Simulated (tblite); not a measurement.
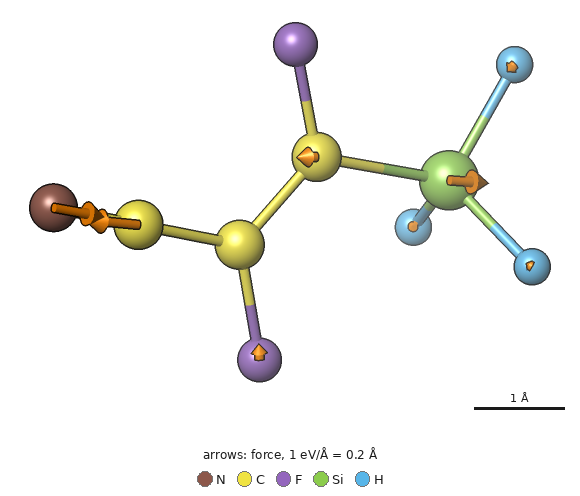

Starting geometry of C3H3F2NSi with the computed forces as orange arrows. The picture is a ball-and-stick view, seen at a tilt.

Level of theory: tblite 0.8.0, GFN2-xTB geometry optimisation, gas phase. 

> Is this structure relaxed? If not, where do the atoms go?

It isn't relaxed: the largest force vector, on a C atom, is 3.73 eV/Å. The final displacements follow the starting forces only in part (cosine between the two patterns 0.43). The Si atom moves most after the best rigid fit: 0.086 Å. By element the largest moves are Si 0.086 Å, F 0.074 Å, N 0.056 Å, H 0.045 Å, C 0.042 Å. Among the contacts that change: C–Si 1.829 → 1.909 Å, H–Si 1.495 → 1.458 Å, C–N 1.177 → 1.146 Å, C–F 1.371 → 1.351 Å. Bond angles that change, for instance: C–Si–H 110.4° → 104.7°, H–Si–H 108.3° → 113.3°, C–Si–H 110.2° → 106.3°. Over 35 geometry steps the energy falls by 4.66 kcal/mol.

Run time: the GFN2-xTB geometry optimisation behind this (10 atoms in its input) took 0.25 s (wall time) on one thread of Intel Xeon Platinum 8259CL, with a peak memory of 0.18 GiB. The host was shared with other jobs.
